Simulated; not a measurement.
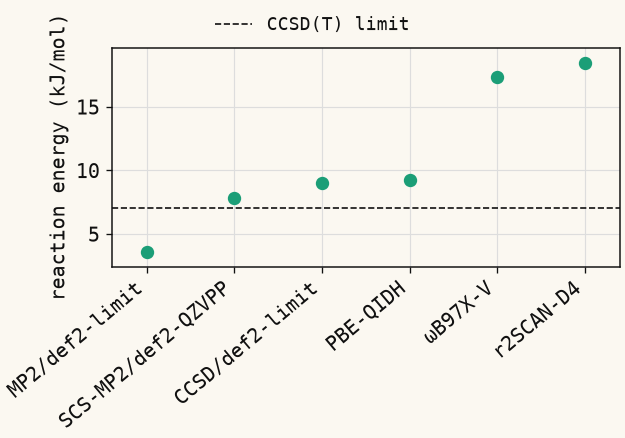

Electronic reaction energy of SnHOF ([OH][Sn][F]) [singlet] + SiH₄O (O[SiH3]) → SnSiH₄O₂ ([OH][Sn][O][SiH3]) [singlet] + HF (F) (SMILES in brackets) at several levels (functionals in def2-TZVPP unless a basis is named), isolated molecules at PBE0-D4 triple-zeta geometries, minima by their frequencies, no zero-point or thermal terms. The line is frozen-core CCSD(T) at the basis limit (MP2 extrapolated from triple and quadruple zeta, plus CCSD(T) less MP2 in a smaller set). PBE-QIDH holds a correlation term that converges slowly with the basis, so part of the distance to the limit is basis error. No dispersion term is added to PBE-QIDH. The distance of SCS-MP2/def2-QZVPP to the limit includes basis error. Core potentials past Kr.

Q: Which level comes closest to the line (CCSD(T) limit), and which misses most?

A: Closest SCS-MP2/def2-QZVPP (7.8 kJ/mol), against 7.1 kJ/mol; farthest r2SCAN-D4 (18.5 kJ/mol).

Q: Give the values.

A:
| level | kJ/mol | less CCSD(T) limit |
| --- | --- | --- |
| MP2/def2-limit | 3.6 | −3.5 |
| SCS-MP2/def2-QZVPP | 7.8 | 0.7 |
| CCSD/def2-limit | 9.0 | 1.9 |
| PBE-QIDH | 9.2 | 2.2 |
| ωB97X-V | 17.4 | 10.3 |
| r2SCAN-D4 | 18.5 | 11.4 |
| CCSD(T) limit | 7.1 | 0.0 |

Known limits of this run: outer-core shells are correlated without core-valence functions, which makes the correlated values less sure; spin-orbit coupling is left out, and with Sn it can shift these values; one conformer of each flexible molecule.
